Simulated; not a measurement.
```xyz
10

Cu    0.0175   -0.4737    0.1939
As    0.0472   -0.6466    2.4023
H     1.0690    0.1320    3.2027
H     0.2690   -1.9818    3.0812
H    -1.1586   -0.2317    3.2189
O     0.0000   -0.4298   -1.5739
C    -0.0496    0.6594   -2.4214
H    -0.9696    1.2807   -2.3098
H    -0.0347    0.3293   -3.4838
H     0.8098    1.3623   -2.3103
```

Geometry: r2SCAN-D4/def2-SVP.

All numbers below come from an electronic-structure code, RKS PBE0-D4/def2-TZVP.

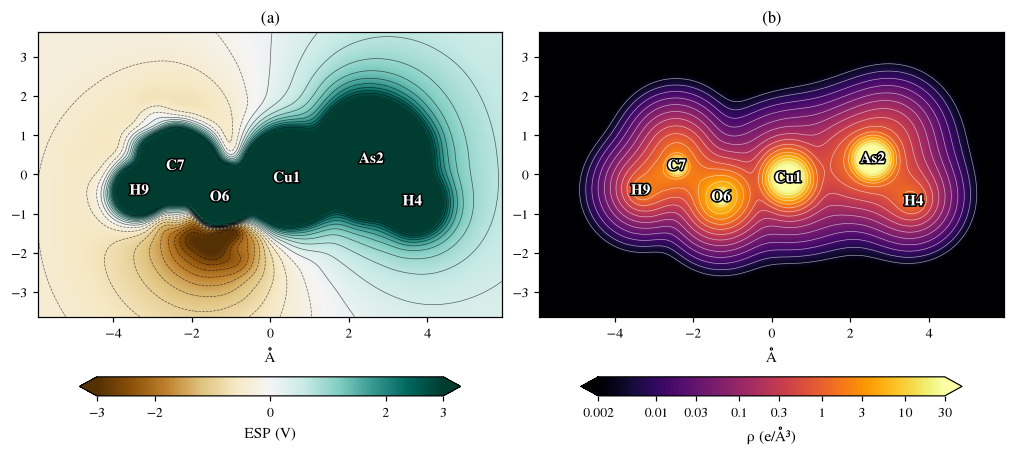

CH₆AsCuO (Cu(AsH3)(OMe)). (a) molecular electrostatic potential; (b) electron density on the plane of atoms Cu1, O6 and C7.

Read the bonding off the picture.

- Atoms in the plane: Cu, As, H, O and C.
- C–O (1.38 Å): ρ at the midpoint is about 2.2 e/Å³, with its minimum of 1.9 e/Å³ about 0.5 Å from C.
- Cu–O (1.77 Å): ρ at the midpoint is about 0.89 e/Å³.
- Cu–As (2.22 Å): ρ at the midpoint is about 0.64 e/Å³.
- C–H (1.11 Å): ρ is about 2 e/Å³ halfway.
- As–H (1.51 Å): ρ is about 1.2 e/Å³ halfway.
- Outside the dense part of the molecule the potential is most negative (−3.3 V) near O6.

Cost: the PBE0-D4/def2-TZVP single point behind this (10 atoms in its input) took 6.5 s (wall time) on 4 threads of Arm Neoverse N1. Command: `dft run in.yaml --threads 4 --pin off --events-out ev --progress --plain --max-ram 3916MiB`. The host was shared, so the time is rough. The program was a development build.
